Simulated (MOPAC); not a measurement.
# C9H8FN3 (SMILES Cc1cnnn1-c1cccc(F)c1) at RM1(6 orbitals) (active occupied 4, ci PECI, root 1)

Aim: the energy difference between two shapes of C9H8FN3 at RM1(6 orbitals) (active occupied 4, ci PECI, root 1), from 2 runs. 

The results are computed with MOPAC 23.2.5.

7 further runs of the same task are left out: 2 that didn't finish, 5 set aside as unsound or not needed.

## 1. Starting point

C9H8FN3 has 21 atoms, charge 0, and is taken as a singlet. As SMILES, `Cc1cnnn1-c1cccc(F)c1`. Geometry: a rough force-field guess. This is one conformer, not always the lowest.

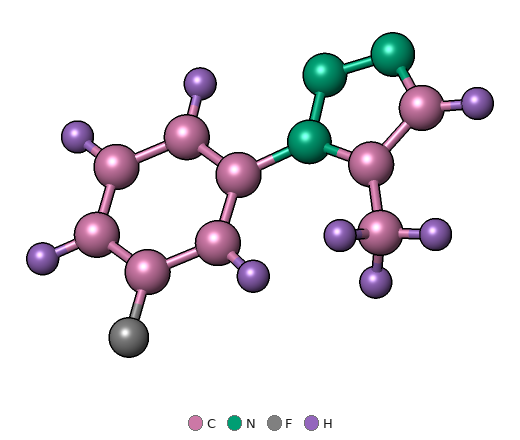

The structure, seen from a chosen angle (carbon pink, nitrogen teal, fluorine grey, hydrogen purple).

## 2. The excited states at RM1(6 orbitals) (active occupied 4, ci PECI, root 1)

Contents of mol.sdf:

```

     RDKit          3D

 21 22  0  0  0  0  0  0  0  0999 V2000
   -2.0998    1.6056    0.2664 C   0  0  0  0  0  0  0  0  0  0  0  0
   -2.0619    0.1289    0.2372 C   0  0  0  0  0  0  0  0  0  0  0  0
   -3.1228   -0.7479    0.3433 C   0  0  0  0  0  0  0  0  0  0  0  0
   -2.6854   -2.0267    0.2719 N   0  0  0  0  0  0  0  0  0  0  0  0
   -1.3727   -1.9945    0.1229 N   0  0  0  0  0  0  0  0  0  0  0  0
   -0.9496   -0.6988    0.0965 N   0  0  0  0  0  0  0  0  0  0  0  0
    0.4438   -0.4243   -0.0577 C   0  0  0  0  0  0  0  0  0  0  0  0
    1.3379   -1.5093   -0.1779 C   0  0  0  0  0  0  0  0  0  0  0  0
    2.7129   -1.3009   -0.3311 C   0  0  0  0  0  0  0  0  0  0  0  0
    3.2158   -0.0059   -0.3666 C   0  0  0  0  0  0  0  0  0  0  0  0
    2.3390    1.0636   -0.2487 C   0  0  0  0  0  0  0  0  0  0  0  0
    2.8211    2.3132   -0.2826 F   0  0  0  0  0  0  0  0  0  0  0  0
    0.9654    0.8713   -0.0954 C   0  0  0  0  0  0  0  0  0  0  0  0
   -1.7288    2.0298   -0.6713 H   0  0  0  0  0  0  0  0  0  0  0  0
   -3.1291    1.9615    0.3897 H   0  0  0  0  0  0  0  0  0  0  0  0
   -1.5257    1.9998    1.1101 H   0  0  0  0  0  0  0  0  0  0  0  0
   -4.1719   -0.5173    0.4668 H   0  0  0  0  0  0  0  0  0  0  0  0
    0.9810   -2.5392   -0.1546 H   0  0  0  0  0  0  0  0  0  0  0  0
    3.3841   -2.1516   -0.4219 H   0  0  0  0  0  0  0  0  0  0  0  0
    4.2789    0.1769   -0.4847 H   0  0  0  0  0  0  0  0  0  0  0  0
    0.3680    1.7658   -0.0122 H   0  0  0  0  0  0  0  0  0  0  0  0
  2  1  1  0
  3  2  2  0
  4  3  1  0
  5  4  2  0
  6  5  1  0
  6  2  1  0
  7  6  1  0
  8  7  2  0
  9  8  1  0
 10  9  2  0
 11 10  1  0
 12 11  1  0
 13 11  2  0
 13  7  1  0
 14  1  1  0
 15  1  1  0
 16  1  1  0
 17  3  1  0
 18  8  1  0
 19  9  1  0
 20 10  1  0
 21 13  1  0
M  END
$$$$
```

Contents of calc.mop:

```
RM1 PECI SINGLET 1SCF MECI C.I.=(6,4) THREADS=1 AUX(PRECISION=6)


C  -2.09980 1  1.60560 1  0.26640 1
C  -2.06190 1  0.12890 1  0.23720 1
C  -3.12280 1 -0.74790 1  0.34330 1
N  -2.68540 1 -2.02670 1  0.27190 1
N  -1.37270 1 -1.99450 1  0.12290 1
N  -0.94960 1 -0.69880 1  0.09650 1
C   0.44380 1 -0.42430 1 -0.05770 1
C   1.33790 1 -1.50930 1 -0.17790 1
C   2.71290 1 -1.30090 1 -0.33110 1
C   3.21580 1 -0.00590 1 -0.36660 1
C   2.33900 1  1.06360 1 -0.24870 1
F   2.82110 1  2.31320 1 -0.28260 1
C   0.96540 1  0.87130 1 -0.09540 1
H  -1.72880 1  2.02980 1 -0.67130 1
H  -3.12910 1  1.96150 1  0.38970 1
H  -1.52570 1  1.99980 1  1.11010 1
H  -4.17190 1 -0.51730 1  0.46680 1
H   0.98100 1 -2.53920 1 -0.15460 1
H   3.38410 1 -2.15160 1 -0.42190 1
H   4.27890 1  0.17690 1 -0.48470 1
H   0.36800 1  1.76580 1 -0.01220 1
```

Run with:

```sh
$ obabel mol.sdf -omop -xk "RM1 PECI SINGLET 1SCF MECI C.I.=(6,4) THREADS=1 AUX(PRECISION=6)" -O calc.mop
$ mopac calc.mop
```

calc.out:

```text
MOPAC v23.2.5
RM1 CALCULATION RESULTS
[...]
           Empirical Formula: C9 H8 N3 F  =    21 atoms
      MOLECULAR POINT GROUP   :   Cs
[...]
     SCF FIELD WAS ACHIEVED
[...]
          FINAL HEAT OF FORMATION =         37.01338 KCAL/MOL =     154.86398 KJ/MOL
          COSMO AREA              =        199.07 SQUARE ANGSTROMS
          COSMO VOLUME            =        203.11 CUBIC ANGSTROMS
          IONIZATION POTENTIAL    =          9.623489 EV          STATE:   1 SINGLET A'
          HOMO LUMO ENERGIES (EV) =         -9.623 -0.679
          NO. OF FILLED LEVELS    =         33
          MOLECULAR WEIGHT        =        177.1807         POINT GROUP:  Cs
[...]
                             CARTESIAN COORDINATES
   1    C       -2.099800000     1.605600000     0.266400000
   2    C       -2.061900000     0.128900000     0.237200000
   3    C       -3.122800000    -0.747900000     0.343300000
   4    N       -2.685400000    -2.026700000     0.271900000
   5    N       -1.372700000    -1.994500000     0.122900000
   6    N       -0.949600000    -0.698800000     0.096500000
   7    C        0.443800000    -0.424300000    -0.057700000
   8    C        1.337900000    -1.509300000    -0.177900000
   9    C        2.712900000    -1.300900000    -0.331100000
  10    C        3.215800000    -0.005900000    -0.366600000
  11    C        2.339000000     1.063600000    -0.248700000
  12    F        2.821100000     2.313200000    -0.282600000
  13    C        0.965400000     0.871300000    -0.095400000
[...]
              NET ATOMIC CHARGES AND DIPOLE CONTRIBUTIONS
  ATOM NO.   TYPE          CHARGE      No. of ELECS.   s-Pop       p-Pop
    1          C          -0.132815        4.1328     1.13741     2.99540
    2          C          -0.016755        4.0168     1.18149     2.83526
    3          C          -0.152930        4.1529     1.18155     2.97138
    4          N          -0.118757        5.1188     1.78122     3.33754
    5          N          -0.070943        5.0709     1.81237     3.25858
    6          N          -0.121278        5.1213     1.50784     3.61344
    7          C           0.173617        3.8264     1.13974     2.68665
    8          C          -0.139007        4.1390     1.18740     2.95160
    9          C          -0.040029        4.0400     1.17891     2.86112
   10          C          -0.180099        4.1801     1.18029     2.99981
   11          C           0.206501        3.7935     1.14861     2.64489
   12          F          -0.167623        7.1676     1.91379     5.25383
[...]
 DIPOLE           X         Y         Z       TOTAL
 POINT-CHG.     1.225     1.180    -0.120     1.705
 HYBRID        -0.098     1.464     0.036     1.468
 SUM            1.127     2.644    -0.084     2.875
[...]
 * JOB ENDED NORMALLY *
[...]
```

Run time: 0.06 s. Hardware: 1 thread of Arm Neoverse N1, shared host.

The roots found:

```csv
excited state,energy (eV),label
1,2.990,triplet
2,3.468,triplet
3,3.753,triplet
4,4.052,singlet
5,4.130,singlet
6,4.256,triplet
7,4.680,triplet
8,5.468,singlet
9,5.578,singlet
10,5.953,singlet
11,6.853,triplet
12,6.867,singlet
13,6.914,triplet
14,6.991,singlet
15,8.298,singlet
16,8.809,triplet
17,8.816,singlet
18,8.994,singlet
19,9.567,singlet
20,10.421,singlet
```

## 3. The distorted shape

Contents of mol.sdf:

```

     RDKit          3D

 21 23  0  0  0  0  0  0  0  0999 V2000
   -2.1765    1.5808    0.1359 C   0  0  0  0  0  0  0  0  0  0  0  0
   -1.9812   -0.1252    0.1399 C   0  0  1  0  0  0  0  0  0  0  0  0
   -3.2249   -0.7110    0.4273 C   0  0  0  0  0  0  0  0  0  0  0  0
   -2.5426   -2.0448    0.2847 N   0  0  0  0  0  0  0  0  0  0  0  0
   -1.4327   -1.7715    0.3033 N   0  0  0  0  0  0  0  0  0  0  0  0
   -0.9978   -0.6629    0.2605 N   0  0  0  0  0  0  0  0  0  0  0  0
    0.3732   -0.3996   -0.1870 C   0  0  0  0  0  0  0  0  0  0  0  0
    1.3718   -1.4320   -0.1676 C   0  0  0  0  0  0  0  0  0  0  0  0
    2.7952   -1.4365   -0.3006 C   0  0  0  0  0  0  0  0  0  0  0  0
    3.0249   -0.0473   -0.2803 C   0  0  0  0  0  0  0  0  0  0  0  0
    2.3878    1.1464   -0.1437 C   0  0  0  0  0  0  0  0  0  0  0  0
    2.7948    2.2668   -0.2934 F   0  0  0  0  0  0  0  0  0  0  0  0
    0.8525    0.8599   -0.2197 C   0  0  0  0  0  0  0  0  0  0  0  0
   -1.7688    2.0677   -0.6173 H   0  0  0  0  0  0  0  0  0  0  0  0
   -3.2026    1.8410    0.3279 H   0  0  0  0  0  0  0  0  0  0  0  0
   -1.6311    1.9075    1.1337 H   0  0  0  0  0  0  0  0  0  0  0  0
   -4.2059   -0.4069    0.3309 H   0  0  0  0  0  0  0  0  0  0  0  0
    1.1876   -2.5341   -0.0134 H   0  0  0  0  0  0  0  0  0  0  0  0
    3.4348   -2.1451   -0.4655 H   0  0  0  0  0  0  0  0  0  0  0  0
    4.3389    0.2512   -0.4698 H   0  0  0  0  0  0  0  0  0  0  0  0
    0.3130    1.8173   -0.0470 H   0  0  0  0  0  0  0  0  0  0  0  0
  2  1  1  1
  3  2  1  0
  4  3  2  0
  5  4  1  0
  5  2  1  0
  6  5  1  0
  6  2  1  0
  7  6  1  0
  8  7  2  0
  9  8  1  0
 10  9  2  0
 11 10  1  0
 12 11  1  0
 13 11  2  0
 13  7  1  0
 14  1  1  0
 15  1  1  0
 16  1  1  0
 17  3  1  0
 18  8  1  0
 19  9  1  0
 20 10  1  0
 21 13  1  0
M  END
$$$$
```

Contents of mol.mop:

```
C.I.=(6,4) CHARGE=0 1SCF MECI PECI RM1 AUX(PRECISION=6) THREADS=1


C  -2.17650 1  1.58080 1  0.13590 1
C  -1.98120 1 -0.12520 1  0.13990 1
C  -3.22490 1 -0.71100 1  0.42730 1
N  -2.54260 1 -2.04480 1  0.28470 1
N  -1.43270 1 -1.77150 1  0.30330 1
N  -0.99780 1 -0.66290 1  0.26050 1
C   0.37320 1 -0.39960 1 -0.18700 1
C   1.37180 1 -1.43200 1 -0.16760 1
C   2.79520 1 -1.43650 1 -0.30060 1
C   3.02490 1 -0.04730 1 -0.28030 1
C   2.38780 1  1.14640 1 -0.14370 1
F   2.79480 1  2.26680 1 -0.29340 1
C   0.85250 1  0.85990 1 -0.21970 1
H  -1.76880 1  2.06770 1 -0.61730 1
H  -3.20260 1  1.84100 1  0.32790 1
H  -1.63110 1  1.90750 1  1.13370 1
H  -4.20590 1 -0.40690 1  0.33090 1
H   1.18760 1 -2.53410 1 -0.01340 1
H   3.43480 1 -2.14510 1 -0.46550 1
H   4.33890 1  0.25120 1 -0.46980 1
H   0.31300 1  1.81730 1 -0.04700 1
```

Run with:

```sh
$ obabel mol.sdf -omop -xk "C.I.=(6,4) CHARGE=0 1SCF MECI PECI RM1 AUX(PRECISION=6) THREADS=1" -O mol.mop
$ mopac mol.mop
```

mol.out:

```text
MOPAC v23.2.5
RM1 CALCULATION RESULTS
[...]
           Empirical Formula: C9 H8 N3 F  =    21 atoms
      MOLECULAR POINT GROUP   :   C1
[...]
     SCF FIELD WAS ACHIEVED
[...]
          FINAL HEAT OF FORMATION =        342.32184 KCAL/MOL =    1432.27457 KJ/MOL
          COSMO AREA              =        199.56 SQUARE ANGSTROMS
          COSMO VOLUME            =        204.81 CUBIC ANGSTROMS
          IONIZATION POTENTIAL    =          9.217309 EV          STATE:   1 SINGLET A
          HOMO LUMO ENERGIES (EV) =         -9.217 -0.597
          NO. OF FILLED LEVELS    =         33
          MOLECULAR WEIGHT        =        177.1807         POINT GROUP:  C1
[...]
                             CARTESIAN COORDINATES
   1    C       -2.176500000     1.580800000     0.135900000
   2    C       -1.981200000    -0.125200000     0.139900000
   3    C       -3.224900000    -0.711000000     0.427300000
   4    N       -2.542600000    -2.044800000     0.284700000
   5    N       -1.432700000    -1.771500000     0.303300000
   6    N       -0.997800000    -0.662900000     0.260500000
   7    C        0.373200000    -0.399600000    -0.187000000
   8    C        1.371800000    -1.432000000    -0.167600000
   9    C        2.795200000    -1.436500000    -0.300600000
  10    C        3.024900000    -0.047300000    -0.280300000
  11    C        2.387800000     1.146400000    -0.143700000
  12    F        2.794800000     2.266800000    -0.293400000
  13    C        0.852500000     0.859900000    -0.219700000
[...]
              NET ATOMIC CHARGES AND DIPOLE CONTRIBUTIONS
  ATOM NO.   TYPE          CHARGE      No. of ELECS.   s-Pop       p-Pop
    1          C          -0.081407        4.0814     1.16831     2.91309
    2          C          -0.196824        4.1968     1.17277     3.02406
    3          C          -0.198665        4.1987     1.23616     2.96250
    4          N          -0.054355        5.0544     1.77006     3.28429
    5          N          -0.123070        5.1231     1.62814     3.49493
    6          N           0.071516        4.9285     1.39331     3.53517
    7          C           0.164283        3.8357     1.13047     2.70525
    8          C          -0.141587        4.1416     1.19316     2.94843
    9          C           0.006616        3.9934     1.16450     2.82889
   10          C          -0.226000        4.2260     1.21096     3.01504
   11          C           0.221388        3.7786     1.13522     2.64339
   12          F          -0.090674        7.0907     1.86003     5.23064
[...]
 DIPOLE           X         Y         Z       TOTAL
 POINT-CHG.     3.035     1.336    -0.374     3.337
 HYBRID        -0.211     1.713    -0.090     1.728
 SUM            2.824     3.049    -0.464     4.182
[...]
 * JOB ENDED NORMALLY *
[...]
```

It took 0.06 s on 1 thread of Arm Neoverse N1, shared host.

The roots found:

```
excited state  energy (eV)    label
            1        2.278  triplet
            2        3.226  triplet
            3        3.542  triplet
            4        3.675  singlet
            5        3.916  singlet
            6        4.080  triplet
            7        4.820  singlet
            8        4.872  triplet
            9        5.286  triplet
           10        5.393  singlet
           11        5.531  singlet
           12        5.676  singlet
           13        6.063  triplet
           14        6.112  singlet
           15        6.441  triplet
           16        6.445  singlet
           17        7.448  singlet
           18        8.348  singlet
           19        9.453  singlet
           20       10.619  singlet
```

## 4. Outcome

Level: RM1(6 orbitals) (active occupied 4, ci PECI, root 1).

| quantity | value |
| --- | --- |
| first shape: dipole moment | 2.88 D |
| first shape: HOMO energy | -9.62 eV |
| first shape: LUMO energy | -0.68 eV |
| first shape: HOMO–LUMO gap | 8.94 eV |
| first shape: heat of formation | 37.0 kcal/mol |
| first shape: lowest excitation energy within this active space | 2.99 eV |
| distorted shape: dipole moment | 4.18 D |
| distorted shape: HOMO energy | -9.22 eV |
| distorted shape: LUMO energy | -0.60 eV |
| distorted shape: HOMO–LUMO gap | 8.62 eV |
| distorted shape: heat of formation | 342.3 kcal/mol |
| distorted shape: lowest excitation energy within this active space | 2.28 eV |
| energy change with the atoms displaced | 13.239 eV |

In words: With the atoms displaced the energy rises by 13.24 eV (1277 kJ/mol). The first shape isn't relaxed at this level, so the change isn't measured from a minimum.
